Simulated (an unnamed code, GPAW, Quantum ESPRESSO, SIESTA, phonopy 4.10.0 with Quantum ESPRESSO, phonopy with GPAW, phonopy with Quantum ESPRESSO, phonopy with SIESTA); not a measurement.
# Li3SCl (Pm-3m): modes at Γ in several programs

Wanted: relaxed cell and Γ modes of Li3SCl (Pm-3m), from more than one program.

Program: Quantum ESPRESSO 7.5. Level of theory: DFT PBE, scalar-relativistic, plane waves, PseudoDojo norm-conserving pseudopotentials (first level). Results are calculated unless marked as measured.

The structure was built from a prototype and need not be the compound's stable phase.

**1. The starting structure**

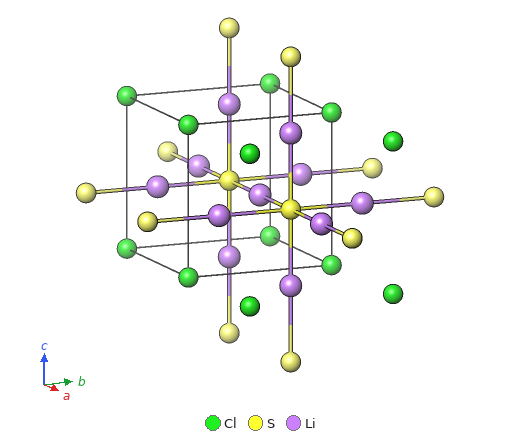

Start, viewed slightly off an axis; chlorine green, sulfur yellow, lithium purple. 2×1×1 cells are drawn. Some periodic images of atoms are drawn too.

**2. A first look**

A cheap run with smearing and empty bands tells whether the crystal has a gap, which sets the smearing width and the k meshes later on.

This step: DFT PBE, scalar-relativistic, plane waves, PAW; PAW set soft_1 (unnamed code).

input.yaml

```yaml
crystal:
  lattice:
    - [4.94, 0.0, 0.0]
    - [0.0, 4.94, 0.0]
    - [0.0, 0.0, 4.94]
  atoms:
    - { symbol: Cl, position: [0.0, 0.0, 0.0] }
    - { symbol: S, position: [0.5, 0.5, 0.5] }
    - { symbol: Li, position: [0.5, 0.5, 0.0] }
    - { symbol: Li, position: [0.5, 0.0, 0.5] }
    - { symbol: Li, position: [0.0, 0.5, 0.5] }
kpoints:
  mp_grid: { grid: [4, 4, 4] }
hamiltonian:
  xc: pbe
  pseudopotentials: { kind: paw, paw: { folder: soft_1 } }
scf:
  occupations: { method: gaussian, width: 0.1 }
output:
  forces: true
  stress: true
  eigenvalues: true
```

Run with:

```sh
> dft run input.yaml --threads 2 --pin off --max-ram 5120MiB --backend cpu --events-out ev --progress --plain --runs-dir out
```

Numbers of over 12 decimals in the logs are rounded to 6 here.

Log:

```text
Engine: dft, x86_64-unknown-linux-gnu
Pseudopotentials: kind: paw
Pseudopotential: Cl, paw, valence charge 7, recommended cutoff 420 eV (normal), soft_1/Cl.paw
Pseudopotential: S, paw, valence charge 6, recommended cutoff 420 eV (normal), soft_1/S.paw
Pseudopotential: Li, paw, valence charge 3, recommended cutoff 420 eV (normal), soft_1/Li.paw
Functional definition: PBE
  parameter kappa = 0.804
  parameter beta = 0.066725
  exchange = pbe_x(kappa = kappa, mu = beta*pi^2/3)
  correlation = pbe_c(beta = beta)
Crystal: 5 atoms, lattice volume = 120.554 Å³
Basis set: ecut = 420 eV, 2373 PW (Γ), exchange–correlation on 72×72×72 points (8 copies of the dense FFT grid, shifted against one another)
Bands: 16, of which v1, the nominal top of the filled ones, is band 11 counted from 1 (10 counted from 0)
Symmetry: 48 space group operations
Space group: Pm-3m (ITA 221), of the structure as read, at distance tolerance 4.9e-5 Å
[...]
Σ components = -2602.135572   (vs F -2602.135572, Δ=0.00e0)
--- Forces (eV/Å), atoms counted from 1 ---
  atom   1  Cl    -0.00000000     0.00000000     0.00000000
  atom   2  S      0.00000000     0.00000000     0.00000000
  atom   3  Li    -0.00000000    -0.00000000     0.00000000
  atom   4  Li     0.00000000    -0.00000000    -0.00000000
  atom   5  Li     0.00000000     0.00000000     0.00000000
  max |Σ_I F_I| component: 9.89e-30 eV/Å
--- Stress (GPa, compression-positive) ---
       -4.038959       0.000000       0.000000
        0.000000      -4.038959       0.000000
        0.000000       0.000000      -4.038959
  P = ⅓ Tr σ = -4.0390 GPa (-40.390 kbar)
--- Band table (eV; the first three rows and the last of 10) ---
  k-point 0: bands = [... 7 lower, -1.6365, -0.6395, -0.6395, -0.6395, 3.0544, 5.7690, 5.7690, 8.5956]
  k-point 1: bands = [... 7 lower, -1.4858, -0.9600, -0.7710, -0.7710, 3.8225, 5.9635, 6.0130, 7.4457]
  k-point 2: bands = [... 7 lower, -1.1624, -1.1624, -1.0770, -1.0770, 5.2457, 5.4188, 6.2872, 6.9255]
  k-point 9: bands = [... 7 lower, -1.5338, -1.0131, -1.0131, -1.0131, 5.2328, 5.2328, 5.2328, 7.7329]
[key lines of the parts left out:]
SCF converged after 8 iterations
Free energy (F): -2602.135572 eV
Fermi energy:    1.316082 eV
```

It took 2 s on 2 threads of AMD EPYC 7B13 (Zen 3), shared host; peak memory 0.35 GiB; 2.6 s of CPU time.

Worked out from the results:

```
pressure          : -4.039 GPa
gap on the k-mesh : 3.482 eV
volume per atom   : 24.11 Å³
```

A gap of 3.5 eV opens on this mesh, so the crystal is taken as an insulator; the start stands at -4.0 GPa.

**3. Relaxing the cell, Quantum ESPRESSO PBE**

A level has its own equilibrium cell, which is sought here; levels that aren't relaxed below take the first one's cell. Plane waves with PseudoDojo NC potentials: the basis doesn't move with the atoms and converges with the cutoff.

This step: DFT PBE, scalar-relativistic, plane waves, PseudoDojo norm-conserving pseudopotentials (Quantum ESPRESSO 7.5).

relax.py

```python
import os
import numpy as np
from ase.io import read, write
from ase.calculators.espresso import Espresso, EspressoProfile
from ase.constraints import FixSymmetry
from ase.optimize import BFGS
from ase.filters import FrechetCellFilter

def calculator(label):
    return Espresso(profile=EspressoProfile(command='mpirun -n 2 pw.x -nk 2', pseudo_dir=os.path.abspath('pseudo')), directory=label,
                    pseudopotentials={'Cl': 'Cl.upf', 'S': 'S.upf', 'Li': 'Li.upf'}, kpts=(4, 4, 4),
                    input_data=dict(ecutwfc=77.0, ecutrho=308.0, occupations='smearing', smearing='gaussian', degauss=0.002, conv_thr=1e-10,
                                    mixing_beta=0.7, electron_maxstep=200, tprnfor=True, tstress=True))

atoms = read('POSCAR')
atoms.set_constraint(FixSymmetry(atoms, symprec=1e-3))
atoms.calc = calculator('relax')
opt = BFGS(FrechetCellFilter(atoms), trajectory='relax.traj')
if not opt.run(fmax=0.002, steps=80):
    raise RuntimeError('relaxation not converged')
print('cell', atoms.cell.cellpar().round(4), 'volume per atom', round(atoms.get_volume() / len(atoms), 4))
```

POSCAR

```
Cl S  Li
 1.0000000000000000
     4.9400000000000004    0.0000000000000000    0.0000000000000000
     0.0000000000000000    4.9400000000000004    0.0000000000000000
     0.0000000000000000    0.0000000000000000    4.9400000000000004
 Cl  S   Li 
   1   1   3
Direct
  0.0000000000000000  0.0000000000000000  0.0000000000000000
  0.5000000000000000  0.5000000000000000  0.5000000000000000
  0.5000000000000000  0.5000000000000000  0.0000000000000000
  0.5000000000000000  0.0000000000000000  0.5000000000000000
  0.0000000000000000  0.5000000000000000  0.5000000000000000
```

Run with:

```sh
> python relax.py
```

Log:

```text
[clock times left out]
Step          Energy          fmax
BFGS:    0    -1340.273007        0.607231
BFGS:    1    -1340.288653        0.595798
BFGS:    2    -1340.559353        0.294292
BFGS:    3    -1340.625431        0.082801
BFGS:    4    -1340.630259        0.007790
BFGS:    5    -1340.630302        0.000160
cell [ 4.5925  4.5925  4.5925 90.     90.     90.    ] volume per atom 19.3721
```

The steps of the relaxation:

```
step  energy less that of the first step (eV)  volume (Å³)
   1                                   0.0000       120.55
   2                                  -0.0156       119.93
   3                                  -0.2863       106.37
   4                                  -0.3524        94.61
   5                                  -0.3573        97.07
   6                                  -0.3573        96.86
```

```
conventional cell, symmetrised  before  after   change
                         a (Å)   4.940  4.592   -7.0 %
                         b (Å)   4.940  4.592   -7.0 %
                         c (Å)   4.940  4.592   -7.0 %
              volume (Å³/atom)   24.11  19.37  -19.7 %
```

Final coordinates:

```cif
data_structure
_symmetry_space_group_name_H-M 'P 1'
_symmetry_Int_Tables_number 1
_cell_length_a 4.5925
_cell_length_b 4.5925
_cell_length_c 4.5925
_cell_angle_alpha 90.000
_cell_angle_beta 90.000
_cell_angle_gamma 90.000
_cell_volume 96.86
loop_
_atom_site_label
_atom_site_type_symbol
_atom_site_fract_x
_atom_site_fract_y
_atom_site_fract_z
_atom_site_occupancy
Cl1 Cl 0.00000 0.00000 0.00000 1
S2 S 0.50000 0.50000 0.50000 1
Li3 Li 0.50000 0.50000 0.00000 1
Li4 Li 0.50000 0.00000 0.50000 1
Li5 Li 0.00000 0.50000 0.50000 1
```

Worked out from the results:

```yaml
volume_per_atom: 19.37 Å³
```

The cutoff is raised for this step, since the stress converges more slowly than the forces and a low one would shrink the cell.

**4. Displaced cells, Quantum ESPRESSO PBE (own cell)**

At the zone centre all cells move alike, so single atoms of the unit cell are moved, by 0.01 Å along the few directions that symmetry leaves unlike.

forces.py

```python
import os
import numpy as np
from ase.io import read, write
from ase.calculators.espresso import Espresso, EspressoProfile
from glob import glob

def calculator(label):
    return Espresso(profile=EspressoProfile(command='mpirun -n 2 pw.x -nk 2', pseudo_dir=os.path.abspath('pseudo')), directory=label,
                    pseudopotentials={'Cl': 'Cl.upf', 'S': 'S.upf', 'Li': 'Li.upf'}, kpts=(4, 4, 4),
                    input_data=dict(ecutwfc=66.0, ecutrho=264.0, occupations='smearing', smearing='gaussian', degauss=0.002, conv_thr=1e-10,
                                    mixing_beta=0.7, electron_maxstep=200, tprnfor=True, tstress=False))

forces = []
for name in sorted(glob('POSCAR-*')):
    atoms = read(name, format='vasp')
    atoms.calc = calculator(name.replace('POSCAR', 'disp'))
    forces.append(atoms.get_forces())
    print(name, 'energy', round(atoms.get_potential_energy(), 6), 'eV  largest force', round(float(abs(forces[-1]).max()), 5), 'eV/A', flush=True)
np.save('forces.npy', np.array(forces))
```

POSCAR

```
Cl S  Li
 1.0000000000000000
     4.5924936000000027    0.0000000000000000    0.0000000000000000
     0.0000000000000000    4.5924936000000027    0.0000000000000000
     0.0000000000000000    0.0000000000000000    4.5924936000000027
 Cl  S   Li 
   1   1   3
Direct
  0.0000000000000000  0.0000000000000000  0.0000000000000000
  0.5000000000000000  0.5000000000000000  0.5000000000000000
  0.5000000000000000  0.5000000000000000  0.0000000000000000
  0.5000000000000000  0.0000000000000000  0.5000000000000000
  0.0000000000000000  0.5000000000000000  0.5000000000000000
```

displace.py

```python
import phonopy
from phonopy.interface.calculator import read_crystal_structure, write_supercells_with_displacements

cell, info = read_crystal_structure('POSCAR', interface_mode='vasp')
ph = phonopy.Phonopy(cell, supercell_matrix=[1, 1, 1], primitive_matrix='P')
ph.generate_displacements(distance=0.01)
write_supercells_with_displacements('vasp', ph.supercell, ph.supercells_with_displacements)
ph.save('phonopy_disp.yaml')
print(len(ph.supercells_with_displacements), 'displaced supercells of', len(ph.supercell), 'atoms')
```

Run with:

```sh
> python displace.py
> python forces.py
```

Log:

```text
POSCAR-001 energy -1340.622172 eV  largest force 0.01213 eV/A
POSCAR-002 energy -1340.621806 eV  largest force 0.07343 eV/A
POSCAR-003 energy -1340.62201 eV  largest force 0.04837 eV/A
```

The largest force components lie between 0.012 and 0.073 eV/Å.

**5. From forces to phonons, Quantum ESPRESSO PBE (own cell)**

Forces over shifts give the constants, symmetry fills in the rest, and the drift of the forces is removed so that the acoustic modes vanish at Γ.

phonons.py

```python
import numpy as np
import phonopy

ph = phonopy.load('phonopy_disp.yaml', produce_fc=False, is_nac=False)
f = np.load('forces.npy')
ph.forces = f - f.mean(axis=1, keepdims=True)
ph.produce_force_constants()
ph.symmetrize_force_constants()
ph.run_qpoints([[0, 0, 0]])
print('THz', np.round(ph.qpoints.frequencies[0], 3))
ph.set_irreps([0, 0, 0], degeneracy_tolerance=0.05)
ph.show_irreps()
```

Run with:

```sh
> python phonons.py
```

Log:

```text
THz [-4.415 -4.415 -4.415 -3.676 -3.676 -3.676 -0.    -0.     0.     5.195
  5.195  5.195 16.809 16.809 16.809]

-------------------------------
  Irreducible representations
-------------------------------
q-point: [0. 0. 0.]
Point group: m-3m
Point group at q-point: m-3m

Original rotation matrices:

     1         2         3         4         5         6
 --------  --------  --------  --------  --------  --------
  1  0  0  -1  0  0   0 -1  0   0  1  0  -1  0  0   1  0  0
  0  1  0   0 -1  0   1  0  0  -1  0  0   0 -1  0   0  1  0
  0  0  1   0  0 -1   0  0  1   0  0 -1   0  0  1   0  0 -1

     7         8         9        10        11        12
 --------  --------  --------  --------  --------  --------
  0  1  0   0 -1  0   1  0  0  -1  0  0   0 -1  0   0  1  0
 -1  0  0   1  0  0   0 -1  0   0  1  0  -1  0  0   1  0  0
  0  0  1   0  0 -1   0  0 -1   0  0  1   0  0 -1   0  0  1

    13        14        15        16        17        18
 --------  --------  --------  --------  --------  --------
 -1  0  0   1  0  0   0  1  0   0 -1  0   0  0  1   0  0 -1
  0  1  0   0 -1  0   1  0  0  -1  0  0   1  0  0  -1  0  0
  0  0 -1   0  0  1   0  0 -1   0  0  1   0  1  0   0 -1  0

    19        20        21        22        23        24
 --------  --------  --------  --------  --------  --------
  0  0  1   0  0 -1   0  0  1   0  0 -1   0  0  1   0  0 -1
  0 -1  0   0  1  0  -1  0  0   1  0  0   0  1  0   0 -1  0
  1  0  0  -1  0  0   0 -1  0   0  1  0  -1  0  0   1  0  0

    25        26        27        28        29        30
 --------  --------  --------  --------  --------  --------
  0  0 -1   0  0  1   0  0 -1   0  0  1   0  0 -1   0  0  1
  1  0  0  -1  0  0   0 -1  0   0  1  0  -1  0  0   1  0  0
  0 -1  0   0  1  0  -1  0  0   1  0  0   0  1  0   0 -1  0

    31        32        33        34        35        36
 --------  --------  --------  --------  --------  --------
  0  0 -1   0  0  1   0  1  0   0 -1  0   1  0  0  -1  0  0
[...]
37        38        39        40        41        42
 --------  --------  --------  --------  --------  --------
[...]
43        44        45        46        47        48
 --------  --------  --------  --------  --------  --------
[...]
Transformation matrix:

 1.000  0.000  0.000
 0.000  1.000  0.000
 0.000  0.000  1.000

Rotation matrices after transformation matrix:

     E         i        C4        S4       C4^2       sgh
 --------  --------  --------  --------  --------  --------
[...]
C4        S4       C4^2       sgh       C2        sgd
 --------  --------  --------  --------  --------  --------
[...]
C4^2       sgh       C2        sgd       C3        S6
 --------  --------  --------  --------  --------  --------
[...]
C2        sgd       C3        S6        C4        S4
 --------  --------  --------  --------  --------  --------
[...]
C3        S6        C2        sgd       C3        S6
 --------  --------  --------  --------  --------  --------
[...]
C4        S4        C3        S6        C4        S4
 --------  --------  --------  --------  --------  --------
[...]
0  1  0   0 -1  0   0  0  1   0  0 -1   0  0  1   0  0 -1
  1  0  0  -1  0  0   1  0  0  -1  0  0   0 -1  0   0  1  0

    C3        S6        C2        sgd       C3        S6
 --------  --------  --------  --------  --------  --------
  0 -1  0   0  1  0  -1  0  0   1  0  0   0 -1  0   0  1  0
  0  0  1   0  0 -1   0  0  1   0  0 -1   0  0 -1   0  0  1
 -1  0  0   1  0  0   0  1  0   0 -1  0   1  0  0  -1  0  0

    C2        sgd       C3        S6        C4        S4
 --------  --------  --------  --------  --------  --------
 -1  0  0   1  0  0   0  1  0   0 -1  0   1  0  0  -1  0  0
  0  0 -1   0  0  1   0  0 -1   0  0  1   0  0 -1   0  0  1
  0 -1  0   0  1  0  -1  0  0   1  0  0   0  1  0   0 -1  0

Character table:

  1 (  -4.415): T1u
    ( 3,   0.0) ( 3, 180.0) ( 1,   0.0) ( 1, 180.0) ( 1, 180.0) ( 1,   0.0)
    ( 1,   0.0) ( 1, 180.0) ( 1, 180.0) ( 1,   0.0) ( 1, 180.0) ( 1,   0.0)
    ( 1, 180.0) ( 1,   0.0) ( 1, 180.0) ( 1,   0.0) ( 0,   0.0) ( 0,   0.0)
    ( 1, 180.0) ( 1,   0.0) ( 0,   0.0) ( 0,   0.0) ( 1,   0.0) ( 1, 180.0)
    ( 0,   0.0) ( 0,   0.0) ( 1, 180.0) ( 1,   0.0) ( 0,   0.0) ( 0,   0.0)
    ( 1,   0.0) ( 1, 180.0) ( 0,   0.0) ( 0,   0.0) ( 1,   0.0) ( 1, 180.0)
    ( 0,   0.0) ( 0,   0.0) ( 1, 180.0) ( 1,   0.0) ( 0,   0.0) ( 0,   0.0)
    ( 1, 180.0) ( 1,   0.0) ( 0,   0.0) ( 0,   0.0) ( 1,   0.0) ( 1, 180.0)

  4 (  -3.676): T2u
    ( 3,   0.0) ( 3, 180.0) ( 1, 180.0) ( 1,   0.0) ( 1, 180.0) ( 1,   0.0)
    ( 1, 180.0) ( 1,   0.0) ( 1, 180.0) ( 1,   0.0) ( 1,   0.0) ( 1, 180.0)
    ( 1, 180.0) ( 1,   0.0) ( 1,   0.0) ( 1, 180.0) ( 0,   0.0) ( 0,   0.0)
    ( 1,   0.0) ( 1, 180.0) ( 0,   0.0) ( 0,   0.0) ( 1, 180.0) ( 1,   0.0)
    ( 0,   0.0) ( 0,   0.0) ( 1,   0.0) ( 1, 180.0) ( 0,   0.0) ( 0,   0.0)
    ( 1, 180.0) ( 1,   0.0) ( 0,   0.0) ( 0,   0.0) ( 1, 180.0) ( 1,   0.0)
    ( 0,   0.0) ( 0,   0.0) ( 1,   0.0) ( 1, 180.0) ( 0,   0.0) ( 0,   0.0)
    ( 1,   0.0) ( 1, 180.0) ( 0,   0.0) ( 0,   0.0) ( 1, 180.0) ( 1,   0.0)

  7 (  -0.000): T1u
[...]
10 (   5.195): T1u
[...]
13 (  16.809): T1u
    ( 3,   0.0) ( 3, 180.0) ( 1,   0.0) ( 1, 180.0) ( 1, 180.0) ( 1,   0.0)
    ( 1,   0.0) ( 1, 180.0) ( 1, 180.0) ( 1,   0.0) ( 1, 180.0) ( 1,   0.0)
    ( 1, 180.0) ( 1,   0.0) ( 1, 180.0) ( 1,   0.0) ( 0,   0.0) ( 0,   0.0)
    ( 1, 180.0) ( 1,   0.0) ( 0,   0.0) ( 0,   0.0) ( 1,   0.0) ( 1, 180.0)
    ( 0,   0.0) ( 0,   0.0) ( 1, 180.0) ( 1,   0.0) ( 0,   0.0) ( 0,   0.0)
    ( 1,   0.0) ( 1, 180.0) ( 0,   0.0) ( 0,   0.0) ( 1,   0.0) ( 1, 180.0)
    ( 0,   0.0) ( 0,   0.0) ( 1, 180.0) ( 1,   0.0) ( 0,   0.0) ( 0,   0.0)
    ( 1, 180.0) ( 1,   0.0) ( 0,   0.0) ( 0,   0.0) ( 1,   0.0) ( 1, 180.0)
```

Numbers from this step:

```
highest optical zone-centre mode (no LO-TO term) : 560.7 cm⁻¹
lowest optical zone-centre mode                  : -147.3 cm⁻¹
```

No LO-TO term; unit eigenvectors of the mass-weighted matrix. The modes at Γ (shares of kinetic energy by element, %) (negative means imaginary):

```
mode  frequency (cm⁻¹)  symmetry  Cl %  S %  Li %
   1            -147.3       T1u    34    0    66
   2            -147.3       T1u    34    0    66
   3            -147.3       T1u    34    0    66
   4            -122.6       T2u     0    0   100
   5            -122.6       T2u     0    0   100
   6            -122.6       T2u     0    0   100
   7               0.0       T1u    40   36    24
   8               0.0       T1u    40   36    24
   9               0.0       T1u    40   36    24
  10             173.3       T1u    26   48    26
  11             173.3       T1u    26   48    26
  12             173.3       T1u    26   48    26
  13             560.7       T1u     0   15    85
  14             560.7       T1u     0   15    85
  15             560.7       T1u     0   15    85
```

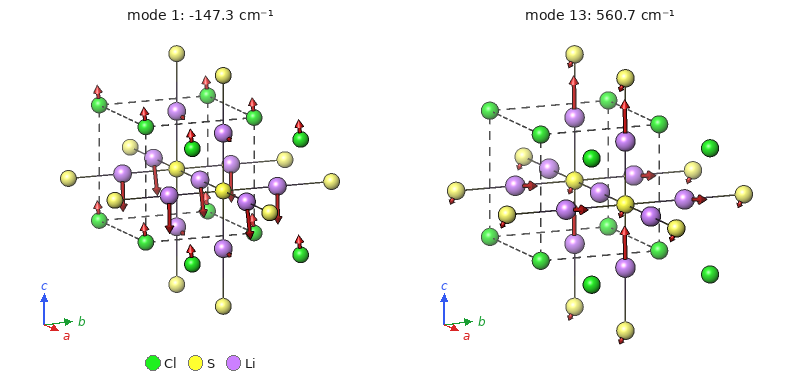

Displacement patterns of modes 1 and 13 at Γ; arrows are exaggerated. 2×1×1 cells are drawn. Some periodic images of atoms are drawn too.

The lowest optical mode at Γ is imaginary, 147i cm⁻¹.

**6. The level's own cell, SIESTA PBE DZP**

A level has its own equilibrium cell, which is sought here; levels that aren't relaxed below take the first one's cell. Strictly confined atomic orbitals (DZP) keep the basis small; forces then carry an error of the basis and a ripple from the real-space grid.

This step: DFT PBE, numerical atomic orbitals (DZP), PseudoDojo norm-conserving pseudopotentials converted to PSML (SIESTA 5.4.2).

relax.py

```python
import os
import numpy as np
from ase.io import read, write
from ase.units import Rydberg
from ase.calculators.siesta import Siesta
from ase.calculators.siesta.parameters import Species
from ase.constraints import FixSymmetry
from ase.optimize import BFGS
from ase.filters import FrechetCellFilter

def calculator(label):
    return Siesta(label='siesta', directory=label, command='mpirun -n 2 siesta < PREFIX.fdf > PREFIX.out', xc='PBE', basis_set='DZP',
                  energy_shift=0.005 * Rydberg, mesh_cutoff=800 * Rydberg, spin='non-polarized', pseudo_path=os.path.abspath('pseudo'), symlink_pseudos=True,
                  species=[Species(symbol=e, basis_set='DZP', pseudopotential=e + '.psml') for e in ['Cl', 'S', 'Li']],
                  fdf_arguments={'kgrid.MonkhorstPack': ['4 0 0 0.0', '0 4 0 0.0', '0 0 4 0.0'], 'SCF.DM.Tolerance': 1e-6, 'MaxSCFIterations': 200, 'SCF.MustConverge': True,
                                 'ElectronicTemperature': '0.01 eV', 'SCF.Mixer.Weight': 0.2, 'SCF.Mixer.History': 8, 'Diag.ParallelOverK': True, 'PAO.Polarization.NonPerturbative': True,
                                 'Grid.CellSampling': ['0.5 0.5 0.0', '0.5 0.0 0.5', '0.0 0.5 0.5']})

atoms = read('POSCAR')
atoms.set_constraint(FixSymmetry(atoms, symprec=1e-3))
atoms.calc = calculator('relax')
opt = BFGS(FrechetCellFilter(atoms), trajectory='relax.traj')
if not opt.run(fmax=0.002, steps=80):
    raise RuntimeError('relaxation not converged')
print('cell', atoms.cell.cellpar().round(4), 'volume per atom', round(atoms.get_volume() / len(atoms), 4))
```

POSCAR is that of step 4.

Run with:

```sh
> python relax.py
```

Log:

```text
[clock times left out]
Step          Energy          fmax
BFGS:    0    -1340.719967        0.005121
BFGS:    1    -1340.719967        0.004943
BFGS:    2    -1340.719981        0.000467
cell [ 4.5944  4.5944  4.5944 90.     90.     90.    ] volume per atom 19.3966
```

Hardly anything moved in the relaxation; the energy changed by under 0.2 meV an atom.

Worked out from the results:

```yaml
volume_per_atom: 19.40 Å³
```

Its volume is 0.1 % above that of the first level.

[end of part 1 of 3]

[Host names and launcher messages were left out of these logs when they were recorded.]

[Logs are printed without paths, hosts, clocks, repeated set-up lines and the standing remarks that a program may print on its own settings, such as how far it seeks lower states.]

[Hosts, paths, dates, database ids (printed as entryN), source tags and the programs' standing remarks are cut or masked in the printed files.]
